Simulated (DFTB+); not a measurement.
**Geometry relaxation of CH₉PSi₃ (part 1 of 3)**

- system: CH₉PSi₃
- method: GFN1-xTB, R-SCC, dispersion built in (DFTB+ 25.1)

The geometry comes from this level: GFN2-xTB.

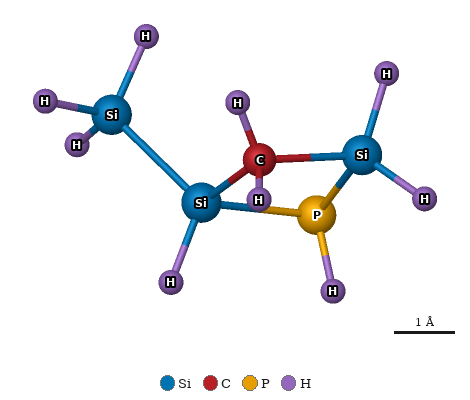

**Figure 1.** The input geometry (ball-and-stick view, seen at a tilt). Bond lengths as drawn: C–H 1.09 Å, C–Si 1.92 to 1.93 Å, H–P 1.38 Å, H–Si 1.46 to 1.48 Å, P–Si 2.26 to 2.29 Å and Si–Si 2.32 Å.

**Input file (dftb_in.hsd)**
```
Geometry = GenFormat {
  14 C
  Si C P H
     1  1     -1.402740      2.061540     -0.383770
     2  1     -0.415000      0.307830      0.761480
     3  2      1.390590     -0.099960      0.202370
     4  1      1.010480     -1.793800     -0.612950
     5  3     -1.144610     -1.739080      0.053560
     6  4     -2.822490      2.223290     -0.070690
     7  4     -1.286410      1.939150     -1.838720
     8  4     -0.741150      3.315500     -0.013730
     9  4     -0.455970      0.366640      2.235560
    10  4      2.082110     -0.189130      1.038650
    11  4      1.823220      0.630650     -0.478430
    12  4      1.791180     -2.906570     -0.074620
    13  4      1.078440     -1.743790     -2.072610
    14  4     -0.907640     -2.372260      1.253890
}
Driver = GeometryOptimisation {
  Optimiser = Rational {}
  MaxSteps = 200
  Convergence = {
    GradElem = 0.001
  }
  AppendGeometries = Yes
}
Hamiltonian = xTB {
  Method = "GFN1-xTB"
  SCCTolerance = 1e-08
}
Analysis = {
  PrintForces = Yes
}
Options = {
  WriteResultsTag = Yes
}
ParserOptions = {
  ParserVersion = 14
}
```

Hardware: 1 thread of Intel Xeon (Sapphire Rapids), 32 GiB of memory available, shared host.

Run as:
```bash
dftb+ > dftb.out
```

**Log**
```
|  DFTB+ development version (commit: a23bfb2)

Reading input file 'dftb_in.hsd'
Parser version: 14

--------------------------------------------------------------------------------

Processed input in HSD format written to 'dftb_pin.hsd'

Starting initialization...
--------------------------------------------------------------------------------
OpenMP threads:              1
Chosen random seed:          54013712
Current stacksize:           unlimited
Mode:                        Geometry optimisation relaxation
Self consistent charges:     Yes
SCC-tolerance:                 0.100000E-07
Max. scc iterations:                    100
Shell resolved Hubbard:      Yes
Spin polarisation:           No
Nr. of up electrons:            15.000000
Nr. of down electrons:          15.000000
Periodic boundaries:         No
Electronic solver:           Relatively robust
Mixer:                       Broyden mixer
Mixing parameter:                  0.200000
Nr. of chrg. vec. in memory:            100
Max. SCC-cycles:                        100
Max. nr. of geometry steps:             200
tblite library version:      0.3.0
-> parametrization:          GFN1-xTB
-> repulsion:                Yes
-> dispersion:               Yes
-> halogen bonding:          Yes
-> electrostatics:           Yes
   -> isotropic:             Yes
   -> anisotropic:           No
   -> third-order:           Yes
Electronic temperature:              0.950045E-03 H      0.258520E-01 eV
Initial charges:             Set automatically (system chrg:   0.000E+00)
Included shells:            Si:  s, p, d
                             C:  s, p
                             P:  s, p, d
                             H:  s, s2
Extra options:
                             Mulliken analysis
                             Force calculation
Force type                   original

--------------------------------------------------------------------------------

***  Geometry step: 0

 iSCC Total electronic   Diff electronic      SCC error
    1   -0.15247147E+02    0.00000000E+00    0.13871961E+01
    2   -0.15268610E+02   -0.15247147E+02    0.10268970E+01
    3   -0.15270425E+02   -0.21462911E-01    0.22858413E+00
    4   -0.15274180E+02   -0.18153097E-02    0.67729830E-01
    5   -0.15275441E+02   -0.37542181E-02    0.11555318E-01
    6   -0.15275502E+02   -0.12611690E-02    0.54185049E-02
    7   -0.15275518E+02   -0.61053735E-04    0.35975966E-02
    8   -0.15275519E+02   -0.16020202E-04    0.16971614E-02
    9   -0.15275519E+02   -0.97127966E-06    0.65449944E-03
   10   -0.15275519E+02   -0.23692721E-06    0.14135493E-03
   11   -0.15275519E+02   -0.56702280E-07    0.24530426E-04
   12   -0.15275519E+02   -0.11348087E-07    0.13527588E-04
   13   -0.15275519E+02   -0.10176038E-09    0.76432329E-05
   14   -0.15275519E+02   -0.35296210E-11    0.16132168E-05
   15   -0.15275519E+02   -0.12756018E-10    0.39345199E-06
   16   -0.15275519E+02   -0.29487524E-12    0.23277651E-06
   17   -0.15275519E+02   -0.24868996E-13    0.63577496E-07
   18   -0.15275519E+02   -0.14210855E-13    0.22048945E-08

Total Energy:                      -15.1402497505 H         -411.9872 eV
Extrapolated to 0K:                -15.1402497505 H         -411.9872 eV
Total Mermin free energy:          -15.1402497505 H         -411.9872 eV
Force related energy:              -15.1402497505 H         -411.9872 eV

total energy  -1.5140250E+01 H       energy change -1.5140250E+01 H
gradient norm  3.5627549E-02 H/a0    max. gradient  1.6714251E-02 H/a0
step length    0.0000000E+00 a0      max. step      0.0000000E+00 a0

--------------------------------------------------------------------------------

***  Geometry step: 1

 iSCC Total electronic   Diff electronic      SCC error
    1   -0.15275263E+02    0.00000000E+00    0.14227550E-01
    2   -0.15275285E+02    0.25599600E-03    0.43156180E-02
    3   -0.15275285E+02   -0.21770264E-04    0.30820641E-02
    4   -0.15275285E+02   -0.14861541E-06    0.49380817E-03
    5   -0.15275285E+02   -0.67024182E-08    0.17212157E-03
    6   -0.15275285E+02   -0.34762229E-07    0.65277479E-04
    7   -0.15275285E+02   -0.99079678E-09    0.18378540E-04
    8   -0.15275285E+02   -0.16530066E-09    0.83921005E-05
    9   -0.15275285E+02   -0.43680615E-11    0.10821780E-05
   10   -0.15275285E+02   -0.69029227E-11    0.26394295E-06
   11   -0.15275285E+02   -0.12079227E-12    0.46924161E-07
   12   -0.15275285E+02   -0.71054274E-14    0.24294225E-07
   13   -0.15275285E+02    0.00000000E+00    0.83510305E-08

Total Energy:                      -15.1414166403 H         -412.0189 eV
Extrapolated to 0K:                -15.1414166403 H         -412.0189 eV
Total Mermin free energy:          -15.1414166403 H         -412.0189 eV
Force related energy:              -15.1414166403 H         -412.0189 eV

total energy  -1.5141417E+01 H       energy change -1.1668897E-03 H
gradient norm  3.0396805E-02 H/a0    max. gradient  1.4224507E-02 H/a0
step length    3.5627549E-02 a0      max. step      1.6714251E-02 a0

--------------------------------------------------------------------------------

***  Geometry step: 2

 iSCC Total electronic   Diff electronic      SCC error
    1   -0.15271392E+02    0.00000000E+00    0.75009903E-01
    2   -0.15272079E+02    0.38934690E-02    0.20011165E-01
    3   -0.15272083E+02   -0.68749416E-03    0.15284353E-01
    4   -0.15272084E+02   -0.42602003E-05    0.24226461E-02
    5   -0.15272085E+02   -0.36055009E-06    0.10097769E-02
    6   -0.15272085E+02   -0.10809145E-05    0.41165544E-03
    7   -0.15272085E+02   -0.26794025E-07    0.14317371E-03
    8   -0.15272085E+02   -0.37026027E-08    0.45534939E-04
    9   -0.15272085E+02   -0.89417007E-09    0.88055625E-05
   10   -0.15272085E+02   -0.22872548E-09    0.22051745E-05
   11   -0.15272085E+02   -0.18665958E-10    0.87895170E-06
   12   -0.15272085E+02   -0.51514348E-12    0.23106242E-06
   13   -0.15272085E+02   -0.14033219E-12    0.76342701E-07
   14   -0.15272085E+02   -0.14210855E-13    0.13873328E-07
   15   -0.15272085E+02   -0.53290705E-14    0.99439887E-08

Total Energy:                      -15.1452450364 H         -412.1231 eV
Extrapolated to 0K:                -15.1452450364 H         -412.1231 eV
Total Mermin free energy:          -15.1452450364 H         -412.1231 eV
Force related energy:              -15.1452450364 H         -412.1231 eV

total energy  -1.5145245E+01 H       energy change -3.8283961E-03 H
gradient norm  2.4550189E-02 H/a0    max. gradient  1.1735369E-02 H/a0
step length    2.1135742E-01 a0      max. step      9.9153043E-02 a0

--------------------------------------------------------------------------------

***  Geometry step: 3

 iSCC Total electronic   Diff electronic      SCC error
    1   -0.15270847E+02    0.00000000E+00    0.18440685E-01
    2   -0.15270894E+02    0.12379830E-02    0.60768530E-02
    3   -0.15270894E+02   -0.46854943E-04    0.42656839E-02
    4   -0.15270895E+02   -0.73887721E-06    0.79098575E-03
    5   -0.15270895E+02   -0.56930615E-07    0.32901697E-03
    6   -0.15270895E+02   -0.19009691E-06    0.88580379E-04
    7   -0.15270895E+02   -0.31649829E-08    0.39020735E-04
    8   -0.15270895E+02   -0.32096992E-10    0.69051597E-05
    9   -0.15270895E+02   -0.78843598E-10    0.16840018E-05
   10   -0.15270895E+02   -0.74198425E-11    0.34549225E-06
   11   -0.15270895E+02   -0.60040861E-12    0.12702003E-06
   12   -0.15270895E+02   -0.37303494E-13    0.50354854E-07
   13   -0.15270895E+02    0.17763568E-14    0.33208532E-07
   14   -0.15270895E+02   -0.10658141E-13    0.69476500E-08

Total Energy:                      -15.1460799741 H         -412.1458 eV
Extrapolated to 0K:                -15.1460799741 H         -412.1458 eV
Total Mermin free energy:          -15.1460799741 H         -412.1458 eV
Force related energy:              -15.1460799741 H         -412.1458 eV

total energy  -1.5146080E+01 H       energy change -8.3493774E-04 H
gradient norm  2.4139559E-02 H/a0    max. gradient  1.1291492E-02 H/a0
step length    7.9445150E-02 a0      max. step      3.2987706E-02 a0

--------------------------------------------------------------------------------

***  Geometry step: 4

 iSCC Total electronic   Diff electronic      SCC error
    1   -0.15270029E+02    0.00000000E+00    0.15732880E-01
    2   -0.15270074E+02    0.86595398E-03    0.81648120E-02
    3   -0.15270076E+02   -0.44934524E-04    0.58377210E-02
    4   -0.15270077E+02   -0.27174463E-05    0.10989880E-02
    5   -0.15270077E+02   -0.32866257E-06    0.42267315E-03
    6   -0.15270077E+02   -0.41258270E-06    0.15122946E-03
    7   -0.15270077E+02   -0.11742300E-07    0.48902537E-04
    8   -0.15270077E+02   -0.93652552E-09    0.26845542E-04
    9   -0.15270077E+02   -0.10657075E-09    0.54083363E-05
   10   -0.15270077E+02   -0.25137226E-10    0.83168848E-06
   11   -0.15270077E+02   -0.67821304E-11    0.17594307E-06
   12   -0.15270077E+02   -0.33928416E-12    0.82100535E-07
   13   -0.15270077E+02   -0.12434498E-13    0.44310644E-07
   14   -0.15270077E+02   -0.35527137E-14    0.99337152E-08

Total Energy:                      -15.1472312654 H         -412.1771 eV
Extrapolated to 0K:                -15.1472312654 H         -412.1771 eV
Total Mermin free energy:          -15.1472312654 H         -412.1771 eV
Force related energy:              -15.1472312654 H         -412.1771 eV

total energy  -1.5147231E+01 H       energy change -1.1512913E-03 H
gradient norm  1.7943605E-02 H/a0    max. gradient  7.9844827E-03 H/a0
step length    1.2820865E-01 a0      max. step      5.4146262E-02 a0

--------------------------------------------------------------------------------

***  Geometry step: 5

 iSCC Total electronic   Diff electronic      SCC error
    1   -0.15271427E+02    0.00000000E+00    0.45027724E-02
    2   -0.15271431E+02   -0.13493536E-02    0.28199632E-02
    3   -0.15271432E+02   -0.44159481E-05    0.15207402E-02
    4   -0.15271432E+02   -0.12950981E-05    0.85032987E-03
    5   -0.15271432E+02   -0.20276294E-07    0.13064923E-03
    6   -0.15271432E+02   -0.39933417E-07    0.45205964E-04
    7   -0.15271432E+02   -0.28551579E-08    0.15611250E-04
    8   -0.15271432E+02   -0.44813220E-09    0.61149559E-05
    9   -0.15271432E+02   -0.22957636E-10    0.30733486E-05
   10   -0.15271432E+02   -0.15649704E-11    0.60546544E-06
   11   -0.15271432E+02   -0.16910917E-11    0.12717116E-06
   12   -0.15271432E+02   -0.12967405E-12    0.26488201E-07
   13   -0.15271432E+02   -0.53290705E-14    0.11618182E-07
   14   -0.15271432E+02   -0.17763568E-14    0.34496952E-08

Total Energy:                      -15.1477453107 H         -412.1911 eV
Extrapolated to 0K:                -15.1477453107 H         -412.1911 eV
Total Mermin free energy:          -15.1477453107 H         -412.1911 eV
Force related energy:              -15.1477453107 H         -412.1911 eV

total energy  -1.5147745E+01 H       energy change -5.1404525E-04 H
gradient norm  1.1213216E-02 H/a0    max. gradient  3.7481044E-03 H/a0
step length    6.9585175E-02 a0      max. step      3.0823311E-02 a0

--------------------------------------------------------------------------------

***  Geometry step: 6

 iSCC Total electronic   Diff electronic      SCC error
    1   -0.15273655E+02    0.00000000E+00    0.93014947E-02
    2   -0.15273664E+02   -0.22231370E-02    0.27629859E-02
    3   -0.15273665E+02   -0.89440633E-05    0.21997765E-02
    4   -0.15273665E+02   -0.23272924E-06    0.69511890E-03
    5   -0.15273665E+02   -0.16898509E-07    0.13359223E-03
    6   -0.15273665E+02   -0.29891849E-07    0.33535115E-04
    7   -0.15273665E+02   -0.10401866E-08    0.14082277E-04
    8   -0.15273665E+02   -0.58289373E-10    0.34316088E-05
    9   -0.15273665E+02   -0.86348706E-11    0.85768265E-06
   10   -0.15273665E+02   -0.40394355E-11    0.26541583E-06
   11   -0.15273665E+02   -0.19717561E-12    0.48007461E-07
   12   -0.15273665E+02   -0.71054274E-14    0.14241888E-07
   13   -0.15273665E+02    0.00000000E+00    0.69876434E-08

Total Energy:                      -15.1479408580 H         -412.1964 eV
Extrapolated to 0K:                -15.1479408580 H         -412.1964 eV
Total Mermin free energy:          -15.1479408580 H         -412.1964 eV
Force related energy:              -15.1479408580 H         -412.1964 eV

total energy  -1.5147941E+01 H       energy change -1.9554733E-04 H
gradient norm  8.9387965E-03 H/a0    max. gradient  3.4324395E-03 H/a0
step length    3.2136821E-02 a0      max. step      1.2524582E-02 a0

--------------------------------------------------------------------------------

***  Geometry step: 7

 iSCC Total electronic   Diff electronic      SCC error
    1   -0.15275753E+02    0.00000000E+00    0.57481443E-02
    2   -0.15275756E+02   -0.20881639E-02    0.16808745E-02
    3   -0.15275756E+02   -0.35567678E-05    0.13577514E-02
    4   -0.15275756E+02   -0.84946246E-07    0.41621622E-03
    5   -0.15275756E+02   -0.45664983E-09    0.11492362E-03
    6   -0.15275756E+02   -0.18450846E-07    0.43631170E-04
    7   -0.15275756E+02   -0.45302606E-09    0.72386150E-05
    8   -0.15275756E+02   -0.10147616E-09    0.25109885E-05
    9   -0.15275756E+02   -0.15555557E-10    0.11139915E-05
   10   -0.15275756E+02   -0.92015284E-12    0.20567662E-06
   11   -0.15275756E+02   -0.11901591E-12    0.51746297E-07
   12   -0.15275756E+02   -0.17763568E-14    0.13602312E-07
   13   -0.15275756E+02   -0.35527137E-14    0.94365262E-08

Total Energy:                      -15.1480611856 H         -412.1997 eV
Extrapolated to 0K:                -15.1480611856 H         -412.1997 eV
Total Mermin free energy:          -15.1480611856 H         -412.1997 eV
Force related energy:              -15.1480611856 H         -412.1997 eV

total energy  -1.5148061E+01 H       energy change -1.2032763E-04 H
gradient norm  8.2680919E-03 H/a0    max. gradient  3.6316356E-03 H/a0
step length    2.3361326E-02 a0      max. step      7.6557757E-03 a0

--------------------------------------------------------------------------------

***  Geometry step: 8

 iSCC Total electronic   Diff electronic      SCC error
    1   -0.15278454E+02    0.00000000E+00    0.31392399E-02
    2   -0.15278456E+02   -0.26978476E-02    0.21576984E-02
    3   -0.15278456E+02   -0.15282724E-05    0.10735077E-02
    4   -0.15278456E+02   -0.18128292E-06    0.40863070E-03
    5   -0.15278456E+02    0.10303493E-07    0.13581629E-03
    6   -0.15278456E+02   -0.29274217E-07    0.54457657E-04
    7   -0.15278456E+02   -0.20483135E-08    0.13206110E-04
    8   -0.15278456E+02   -0.25996272E-09    0.24822893E-05
    9   -0.15278456E+02   -0.36754599E-10    0.12763368E-05
   10   -0.15278456E+02   -0.63593575E-12    0.41142727E-06
   11   -0.15278456E+02   -0.36060044E-12    0.11631574E-06
   12   -0.15278456E+02   -0.17763568E-13    0.16645393E-07
   13   -0.15278456E+02   -0.53290705E-14    0.11563229E-07
   14   -0.15278456E+02    0.35527137E-14    0.14465131E-08

Total Energy:                      -15.1482025514 H         -412.2036 eV
Extrapolated to 0K:                -15.1482025514 H         -412.2036 eV
Total Mermin free energy:          -15.1482025514 H         -412.2036 eV
Force related energy:              -15.1482025514 H         -412.2036 eV

total energy  -1.5148203E+01 H       energy change -1.4136573E-04 H
gradient norm  7.1066753E-03 H/a0    max. gradient  3.2928672E-03 H/a0
step length    3.5327500E-02 a0      max. step      1.3662914E-02 a0

--------------------------------------------------------------------------------

***  Geometry step: 9
```

The DFTB+ run behind this (14 atoms in its input) took 1.1 s of wall time on one thread of Intel Xeon Platinum 8488C (Sapphire Rapids). The machine was shared, so the time is rough.
